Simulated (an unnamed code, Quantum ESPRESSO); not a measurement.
# 1T-SnSSe, 1 layer: the dipole at a withheld member of a series

Method. Quantum ESPRESSO 7.5, PBE, GBRV ultrasoft. Cell and atoms are relaxed without a field with a D3(BJ) correction and then held. Sawtooth field with dipole correction, 17 Å of vacuum in the starting cell, Fermi-Dirac smearing of 0.002 Ry; bands along a path at each field. The series steps the field along the normal.

```tsv
field along the normal	dipole (e Å)
0 V/Å	−0.0221
0.05 V/Å	−0.0054
0.1 V/Å	0.0115
0.3 V/Å	0.0789
0.4 V/Å	0.1126
```

One more run was made and is withheld. What is the dipole at 0.2 V/Å?

**Worked estimate.** The rows at 0.1 V/Å and 0.3 V/Å give a slope of (0.0789 − (0.0115))/(0.3 − (0.1)) = 0.337, so a straight line gives 0.0452 e Å. A parabola through these and the row at 0.05 V/Å gives 0.0452 e Å.

**Check.** 0.0452 e Å. The line misses by 0.0000 and the parabola by 0.0000 e Å. Both misses are under 5 % of the step from the nearer row.

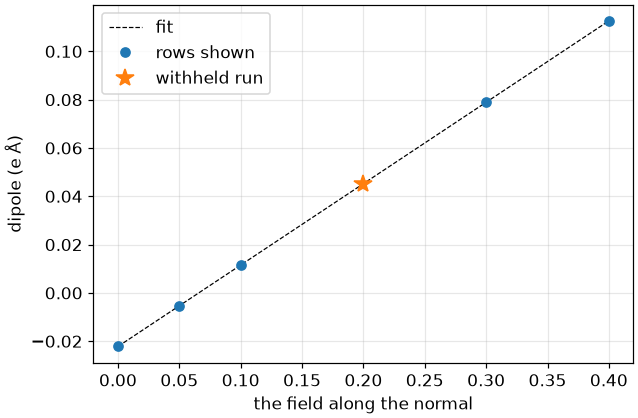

The rows shown, the fit and the withheld run.

Caveats: Ions are held; semilocal gaps are too small; in strong fields empty levels can belong to the vacuum; one stacking. Members without a usable value, or on the other side of zero field or charge, are not listed.

Measured cost of this study's runs, whether or not they are used above (PBE, SnSeS, 3 atoms), all on 4 MPI ranks of Intel Xeon Platinum 8488C (Sapphire Rapids), shared host:

| program | run | k-mesh | cutoff | runs | wall time |
| --- | --- | --- | --- | --- | --- |
| Quantum ESPRESSO's pw.x | SCF | 6×6×1 | 40 Ry | 11 | 18 to 30 s each |
| Quantum ESPRESSO's pp.x | post-processing | – | – | 11 | 1.8 to 2.8 s each |
| Quantum ESPRESSO's pw.x | bands at fixed density | – | 40 Ry | 11 | 19 to 25 s each |

Each time is that of one step. Some steps read the files of earlier runs, which need not all be listed here.

[Logs are printed without paths, hosts, clocks, repeated set-up lines and the standing remarks that a program may print on its own settings, such as how far it seeks lower states.]
